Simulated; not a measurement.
ZnH2Cl2: several calculations on one system

## 1. Relaxation

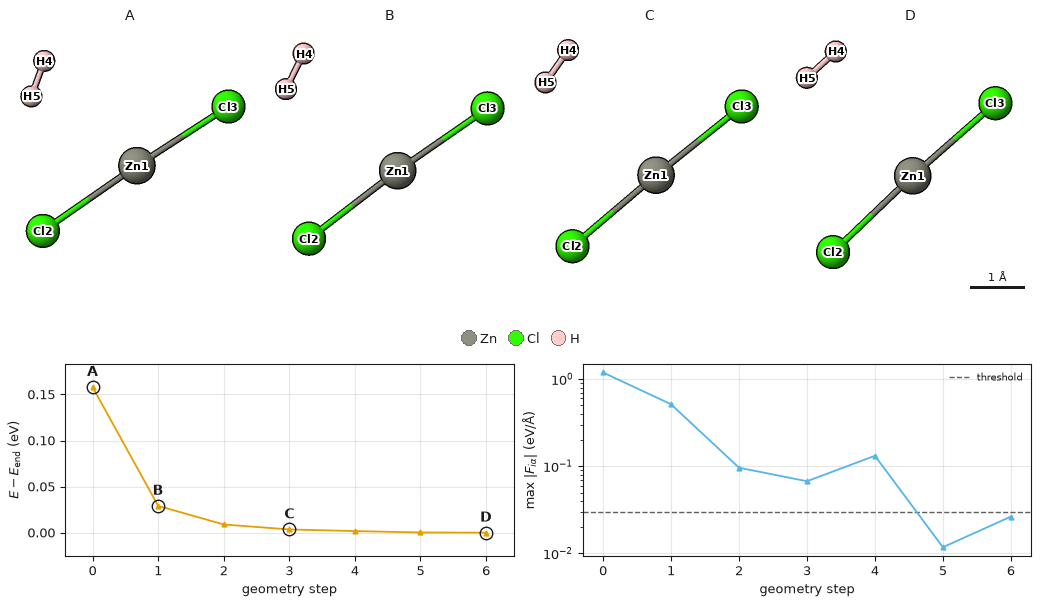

Frames of a relaxation of ZnH2Cl2, marked on the history of the run. Style: ball-and-stick. Shown from a free direction.

The run was meant to prepare an end point of a later path (reaction) calculation, from a guessed geometry; whether the relaxed structure still is that end point isn't judged here.

These are results of an electronic-structure code, RKS B3LYP-D4/def2-TZVP, not measurements. Settings: no spin polarisation; force threshold 0.03 eV/Å; at most 50 steps.

What happens along the run?

Answer. The energy falls by 0.158 eV in 6 geometry steps. Largest force component: 1.2 eV/Å at the start, 0.026 eV/Å at the end. Cl2 moves most after the best rigid fit: 0.46 Å. By element the largest moves are Cl 0.46 Å, H 0.37 Å, Zn 0.21 Å. Among the contacts that change: Zn1–Cl2 2.200 → 2.102 Å, H4–H5 0.711 → 0.747 Å. From step 0 to 1: Cl2 moves most (0.20 Å), energy −0.129 eV. From step 1 to 3: Cl2 moves most (0.17 Å), energy −0.026 eV. From step 3 to 6: Cl and H atoms move most (0.15 Å), energy −0.004 eV.

Limits of the set-up: the start holds two separate molecules, 2.5 Å apart at their closest, whose relative position is a soft coordinate.

## 2. Relaxation

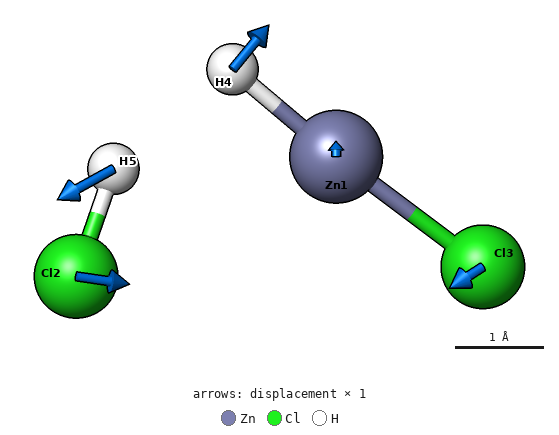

This is a relaxation of ZnH2Cl2. The starting structure is drawn; blue arrows show the displacements, at their true length. The two geometries are superimposed by the best rigid fit.

A ball-and-stick model, seen at a tilt.

The run was meant to prepare an end point of a later path (reaction) calculation, from a guessed geometry; whether the relaxed structure still is that end point isn't judged here.

Level of theory: RKS B3LYP-D4/def2-TZVP.

Input file:
```yaml
crystal:
  periodic: [false, false, false]
  atoms:
    - { symbol: Zn, position_ang: [-0.868565, 0.0, -0.598755] }
    - { symbol: Cl, position_ang: [0.077431, 0.0, 2.709978] }
    - { symbol: Cl, position_ang: [0.613343, 0.0, -2.104959] }
    - { symbol: H, position_ang: [-2.02431, 0.0, 0.445444] }
    - { symbol: H, position_ang: [-1.082799, 0.0, 2.051691] }
basis:
  gaussian: { orbitals: def2-TZVP }
hamiltonian:
  xc: b3lyp
  dispersion: d4
relax:
  f_tol: 0.03
  max_steps: 50
output:
  orbitals: {}
```

Command:
```bash
dft run input.yaml --threads 4 --pin off --max-ram 5120MiB --backend cpu --events-out ev --progress --plain --runs-dir out
```

Question: What happened in the run?

Answer: Over 15 accepted moves (18 points after the start) the energy falls by 2.53 kcal/mol. The largest force component goes from 0.99 to 0.011 eV/Å. The line search rejected the trial steps at points 7, 11, 16 of the run, counted from 0. The forces were under the threshold at step 4 (counted from 0), but the run went on from there. The atom that moves furthest after the best rigid fit is H5 (0.79 Å). Largest moves by element: H 0.79 Å, Cl 0.65 Å, Zn 0.19 Å. Near-neighbour distances that change, for instance: Zn1–Cl2 3.441 → 3.011 Å, Cl2–H5 1.334 → 1.284 Å, Zn1–H4 1.558 → 1.525 Å, Zn1–Cl3 2.113 → 2.128 Å. Bond angles that change, for instance: Cl3–Zn1–H4 176.6° → 172.1°. Cost: 31 s on 4 threads of Arm Neoverse V2, with other jobs on the host, peak memory 0.34 GiB.

## 3. Path

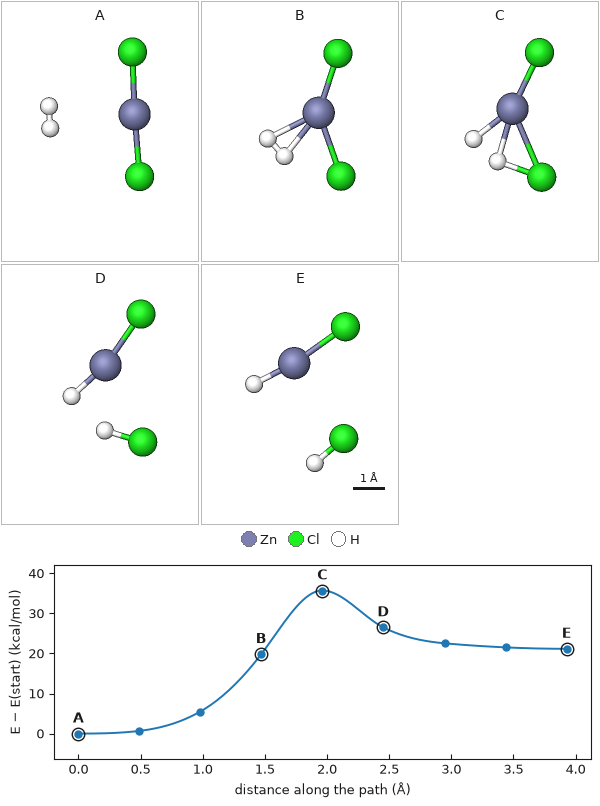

A search for the minimum-energy path of ZnH₂Cl₂, made up at the start of ZnCl$_{2}$ and H2 by the nudged elastic band. Images are numbered from 0 (start) to 8 (end). Frames A to E are images 0, 3, 4, 5, 8. A ball-and-stick model, seen at a tilt.

Theory: RKS B3LYP-D4/def2-TZVP.

Input
```yaml
crystal:
  periodic: [false, false, false]
  atoms:
    - { symbol: Zn, position_ang: [0.433928, 0.0, 0.248755] }
    - { symbol: Cl, position_ang: [0.962924, 0.0, 2.28322] }
    - { symbol: Cl, position_ang: [-0.003109, -1.0e-06, -1.807143] }
    - { symbol: H, position_ang: [-2.423701, 3.0e-06, 0.525588] }
    - { symbol: H, position_ang: [-2.254942, -4.0e-06, 1.252981] }
basis:
  gaussian: { orbitals: def2-TZVP }
hamiltonian:
  xc: b3lyp
  dispersion: d4
neb:
  order_check: false
  images: 7
  f_tol: 0.05
  max_iterations: 60
  final_atoms:
    - { symbol: Zn, position_ang: [-0.989494, 1.078e-05, -0.65018656] }
    - { symbol: Cl, position_ang: [0.1631769, -7.94e-06, 2.13127781] }
    - { symbol: Cl, position_ang: [0.93155046, -5.08e-06, -1.56518202] }
    - { symbol: H, position_ang: [-2.4430878, 5.68e-06, -0.1893105] }
    - { symbol: H, position_ang: [-0.94704556, -5.44e-06, 2.77680226] }
  initial_path:
    images:
      - { positions_ang: [[0.433928, 0.0, 0.248755], [0.962924, 0.0, 2.28322], [-0.003109, -1.0e-06, -1.807143], [-2.423701, 3.0e-06, 0.525588], [-2.254942, -4.0e-06, 1.252981]] }
      - { positions_ang: [[0.32259757, -1.1e-07, 0.18291434], [0.73386572, -1.9e-07, 2.35610024], [-0.01773901, -7.9e-07, -1.91886831], [-2.26085638, 2.18e-06, 0.54787652], [-2.0627679, -3.11e-06, 1.3353782]] }
      - { positions_ang: [[0.21126714, -2.1e-07, 0.11707369], [0.50480743, -3.7e-07, 2.42898049], [-0.03236903, -5.7e-07, -2.03059363], [-2.09801175, 1.37e-06, 0.57016505], [-1.87059379, -2.21e-06, 1.41777541]] }
      - { positions_ang: [[0.09993671, -3.2e-07, 0.05123303], [0.27574915, -5.6e-07, 2.50186073], [-0.04699904, -3.6e-07, -2.14231894], [-1.93516713, 5.5e-07, 0.59245357], [-1.67841969, -1.32e-06, 1.50017261]] }
      - { positions_ang: [[-0.01139373, -4.2e-07, -0.01460763], [0.04669087, -7.5e-07, 2.57474097], [-0.06162905, -1.4e-07, -2.25404426], [-1.77232251, -2.6e-07, 0.6147421], [-1.48624558, -4.2e-07, 1.58256981]] }
      - { positions_ang: [[-0.25591879, 2.38e-06, -0.17350236], [0.07581238, -2.55e-06, 2.46387518], [0.18666583, -1.37e-06, -2.0818287], [-1.94001383, 1.22e-06, 0.41372895], [-1.35144558, -1.68e-06, 1.88112792]] }
      - { positions_ang: [[-0.50044386, 5.18e-06, -0.33239709], [0.10493388, -4.35e-06, 2.35300939], [0.4349607, -2.61e-06, -1.90961314], [-2.10770515, 2.71e-06, 0.2127158], [-1.21664557, -2.93e-06, 2.17968604]] }
      - { positions_ang: [[-0.74496893, 7.98e-06, -0.49129182], [0.13405539, -6.15e-06, 2.2421436], [0.68325558, -3.84e-06, -1.73739758], [-2.27539648, 4.2e-06, 0.01170265], [-1.08184557, -4.18e-06, 2.47824415]] }
      - { positions_ang: [[-0.989494, 1.078e-05, -0.65018656], [0.1631769, -7.94e-06, 2.13127781], [0.93155046, -5.08e-06, -1.56518202], [-2.4430878, 5.68e-06, -0.1893105], [-0.94704556, -5.44e-06, 2.77680226]] }
```

Launched with:
```bash
dft run input.yaml --threads 4 --pin off --max-ram 5120MiB --backend cpu --events-out ev --progress --plain --runs-dir out
```

What happens along the path, and what is the barrier?

Breaking: H–H (0.75 → 3.32 Å), Cl–Zn (2.10 → 3.01 Å). Forming: Cl–H (3.38 → 1.28 Å), H–Zn (2.87 → 1.52 Å). Forward barrier 35.7 kcal/mol, backward barrier 14.6 kcal/mol, with image 4 at the top; the reaction energy is +21.2 kcal/mol. The band converged in 8 iterations. The largest component of the band force went from 6.9 to 0.021 eV/Å. The climbing image converged on the top of the path. Its vibrational analysis gives one imaginary mode (1062i cm⁻¹), as a transition state must have.

Limits of the set-up: the start holds two separate molecules, 2.9 Å apart at their closest, whose relative position is a soft coordinate.
